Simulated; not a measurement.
# The band structure of honeycomb BAs bilayer

Honeycomb BAs bilayer; a = 3.372 Å in the plane. These bands were computed with PBE (a plane-wave cutoff of 420 eV and 18 × 18 × 1 k-points). Zero is the top of the valence band.

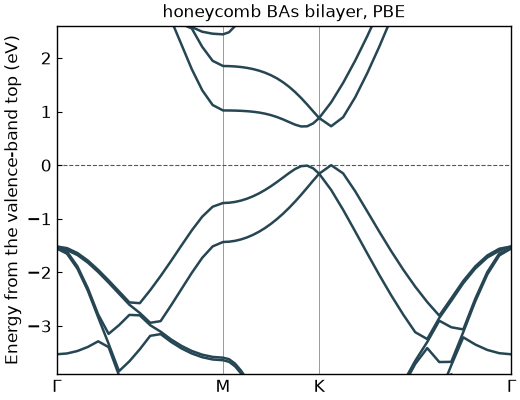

Along this path the valence-band top lies between K and Γ (about 6 % of the way from K) and the conduction-band bottom between K and M (about 19 % of the way from K). The gap is 0.72 eV, only 4 meV less than the smallest vertical one. Another maximum, between K and M (about 12 % of the way from K), lies only 9 meV lower. Another minimum, between K and Γ (about 6 % of the way from K), lies only 4 meV higher. PBE as a rule gives too small a gap, so the measured one is probably larger. Spin–orbit coupling isn't included.

| point | highest filled (eV) | lowest empty (eV) | difference (eV) |
| --- | --- | --- | --- |
| Γ | −1.52 | 3.61 | 5.13 |
| M | −0.71 | 1.02 | 1.73 |
| K | −0.16 | 0.88 | 1.04 |

Some of these levels lie outside the frame of the plot.

Cost of the run (SCF, bands and DOS, PBE-D3(BJ), BAs, 4 atoms, k-mesh 18×18×1, cutoff 420 eV): 25 s of wall time on 2 threads of Arm Neoverse N1, shared host.
